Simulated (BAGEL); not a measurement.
# CH3BO (Borane carbonyl), step by step

We compute energy and gradient (B3LYP/ANO-RCC-MB), then energy and forces (B3LYP/ANO-RCC-VDZ), then energy and gradient (B3LYP/ANO-RCC-VDZP), then energy and forces (B3LYP/ANO-RCC-VTZP), then energy and gradient (B3LYP/ANO-RCC-VQZP) of CH3BO (Borane carbonyl). 

Program for the calculation: BAGEL 1.2.2.

## 1. The system as given

CH3BO has 6 atoms, charge 0, and is taken as a singlet. SMILES: `[BH3-]C#[O+]`. The shape is that of a GFN2-xTB optimisation.

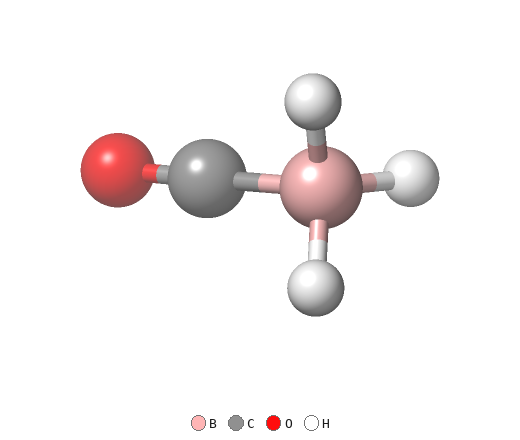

Viewed from a chosen angle; boron pink, carbon grey, oxygen red, hydrogen white.

## 2. Energy and gradient at B3LYP/ANO-RCC-MB (DKH2, density fitting with tzvpp-jkfit, property dipole) (run 1)

The input, job.json:

```json
{ "bagel" : [

{
  "title" : "molecule",
  "basis" : "ano-rcc-mb.json",
  "df_basis" : "tzvpp-jkfit",
  "angstrom" : "true",
  "dkh" : "true",
  "geometry" : [
    { "atom" : "B", "xyz" : [      -0.267820,       0.395530,      -0.192970 ] },
    { "atom" : "C", "xyz" : [       0.482140,      -0.749160,       0.351570 ] },
    { "atom" : "O", "xyz" : [       1.081050,      -1.621230,       0.782350 ] },
    { "atom" : "H", "xyz" : [      -1.421210,       0.151210,      -0.065180 ] },
    { "atom" : "H", "xyz" : [       0.052740,       0.493160,      -1.331590 ] },
    { "atom" : "H", "xyz" : [       0.073090,       1.330480,       0.455820 ] }
  ]
},

{
  "title" : "force",
  "method" : [
    {
      "title" : "ks",
      "xc_func" : "b3lyp",
      "charge" : 0
    }
  ]
}

]}
```

The basis set ANO-RCC-MB is read from a file made from the Basis Set Exchange's data (not shown).

Run with:

```console
BAGEL_NUM_THREADS=1 BAGEL job.json > job.out
```

The log of the run:

```text
* using 1 threads per process

  ===============================================================
  ===============================================================

  *** Geometry ***

[... 21 lines left out ...]
    * Removing 9679 points whose weight is below 1.00e-10
[... 13 lines left out ...]
    * SCF iteration converged.
[... 1 line left out ...]
    * Permanent dipole moment:
[... 30 lines left out ...]
    * METHOD: FORCE                                3.87

  ===============================================================
```

It took 4.2 s on 1 thread of Arm Neoverse V1, shared host; peak memory 0.26 GiB.

## 3. Energy and gradient at B3LYP/ANO-RCC-VDZ (DKH2, density fitting with tzvpp-jkfit, property dipole) (run 2)

The input, job.json:

```json
{ "bagel": [

{
  "title": "molecule",
  "basis": "ano-rcc-vdz.json",
  "df_basis": "tzvpp-jkfit",
  "angstrom": true,
  "dkh": true,
  "geometry": [
    { "atom": "B", "xyz": [   -0.267820,    0.395530,   -0.192970 ] },
    { "atom": "C", "xyz": [    0.482140,   -0.749160,    0.351570 ] },
    { "atom": "O", "xyz": [    1.081050,   -1.621230,    0.782350 ] },
    { "atom": "H", "xyz": [   -1.421210,    0.151210,   -0.065180 ] },
    { "atom": "H", "xyz": [    0.052740,    0.493160,   -1.331590 ] },
    { "atom": "H", "xyz": [    0.073090,    1.330480,    0.455820 ] }
  ]
},
{
  "title": "force",
  "method": [
    {
      "title": "ks",
      "xc_func": "b3lyp"
    }
  ]
}

]}
```

The basis set ANO-RCC-VDZ is read from a file made from the Basis Set Exchange's data (not shown).

Run with:

```console
BAGEL_NUM_THREADS=1 BAGEL job.json > job.out
```

The log of the run:

```text
* using 1 threads per process

  ===============================================================
  ===============================================================

  *** Geometry ***

[... 21 lines left out ...]
    * Removing 9679 points whose weight is below 1.00e-10
[... 13 lines left out ...]
    * SCF iteration converged.
[... 1 line left out ...]
    * Permanent dipole moment:
[... 30 lines left out ...]
    * METHOD: FORCE                                4.10

  ===============================================================
```

It took 4.5 s on 1 thread of Arm Neoverse V1, shared host; peak memory 0.35 GiB.

Runs 3 to 4 aren't shown in full; the table further down has their settings and results.

## 4. Energy and forces at B3LYP/ANO-RCC-VQZP (DKH2, density fitting with qzvpp-jkfit, property dipole) (run 5)

The input, input.json:

```json
{ "bagel": [

{
  "title": "molecule",
  "basis": "ano-rcc-vqzp.json",
  "df_basis": "qzvpp-jkfit",
  "angstrom": true,
  "dkh": true,
  "geometry": [
    { "atom": "B", "xyz": [      -0.267820,       0.395530,      -0.192970 ] },
    { "atom": "C", "xyz": [       0.482140,      -0.749160,       0.351570 ] },
    { "atom": "O", "xyz": [       1.081050,      -1.621230,       0.782350 ] },
    { "atom": "H", "xyz": [      -1.421210,       0.151210,      -0.065180 ] },
    { "atom": "H", "xyz": [       0.052740,       0.493160,      -1.331590 ] },
    { "atom": "H", "xyz": [       0.073090,       1.330480,       0.455820 ] }
  ]
},

{
  "title": "force",
  "method": [
    {
      "title": "ks",
      "xc_func": "b3lyp"
    }
  ]
}

]}
```

The basis set ANO-RCC-VQZP is read from a file made from the Basis Set Exchange's data (not shown).

Run with:

```console
BAGEL_NUM_THREADS=1 BAGEL input.json > input.out
```

The log of the run:

```text
* using 1 threads per process

  ===============================================================
  ===============================================================

  *** Geometry ***

[... 21 lines left out ...]
    * Removing 9679 points whose weight is below 1.00e-10
[... 13 lines left out ...]
    * SCF iteration converged.
[... 1 line left out ...]
    * Permanent dipole moment:
[... 30 lines left out ...]
    * METHOD: FORCE                               34.35

  ===============================================================
```

Wall time 35 s (1 thread of Arm Neoverse V1, shared host); peak memory 2 GiB.

## 5. All runs side by side

```
run                                                                         level  integral approximation  energy (Eh)  dipole moment (D)  largest force (eV/Å)  wall time
  1    B3LYP/ANO-RCC-MB (DKH2, density fitting with tzvpp-jkfit, property dipole)             tzvpp-jkfit  -139.847700               0.76                13.727      4.2 s
  2   B3LYP/ANO-RCC-VDZ (DKH2, density fitting with tzvpp-jkfit, property dipole)             tzvpp-jkfit  -140.036241               1.03                 1.871      4.5 s
  3  B3LYP/ANO-RCC-VDZP (DKH2, density fitting with tzvpp-jkfit, property dipole)             tzvpp-jkfit  -140.096852               1.12                 1.565      9.3 s
  4  B3LYP/ANO-RCC-VTZP (DKH2, density fitting with tzvpp-jkfit, property dipole)             tzvpp-jkfit  -140.111449               1.14                 2.430       19 s
  5  B3LYP/ANO-RCC-VQZP (DKH2, density fitting with qzvpp-jkfit, property dipole)             qzvpp-jkfit  -140.114833               1.12                 2.452       35 s
```

## 6. Outcome

| quantity | value |
| --- | --- |
| run 5, B3LYP/ANO-RCC-VQZP: total energy | -140.11483 Eh |
| run 5, B3LYP/ANO-RCC-VQZP: dipole moment | 1.12 D |
| run 5, B3LYP/ANO-RCC-VQZP: largest force on an atom | 2.452 eV/Å |

**Reading.** The dipole moment (its size) runs from 0.76 D (B3LYP/ANO-RCC-MB) to 1.14 D (B3LYP/ANO-RCC-VTZP). In run 1 the basis is minimal, so the values are rough. All runs together took 72 s, the longest 35 s.
